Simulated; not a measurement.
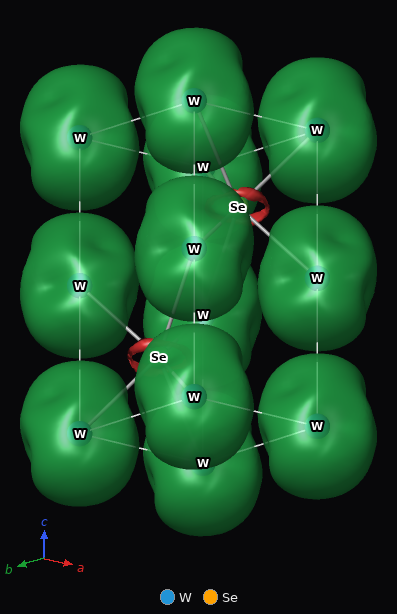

Figure. WSe. Isosurfaces of the magnetisation density (up minus down) at +0.01 (green) and −0.01 e/Å³ (red), seen at an oblique angle. Sticks mark near contacts.

Space group P6₃/mmc; started from the nickel arsenide prototype, which need not be the ambient phase; computed pressure about 3 GPa in this cell; Hubbard U of 4 eV on W d only; spin-polarised.

The calculation used DFT PBEsol+U, scalar-relativistic, plane waves, PAW.

In a PAW calculation such maps are meaningful between the atoms, not at the nuclei.

Question: Where is the spin, and how is it ordered?

Answer: The largest spin moments sit on W: +0.5 μB (×2) in one cell of 4 atoms: parallel main moments (a ferromagnetic arrangement) in this solution. The cell of the calculation (4 atoms) carries 1.3 μB of net spin moment.

Time and hardware: the PBEsol+U single point behind this (4 atoms in its input) took 2.7 min (wall time) on one thread of Arm Neoverse V2, with a peak memory of 1.1 GiB. The host was shared, so the time is rough. The program was a development build.
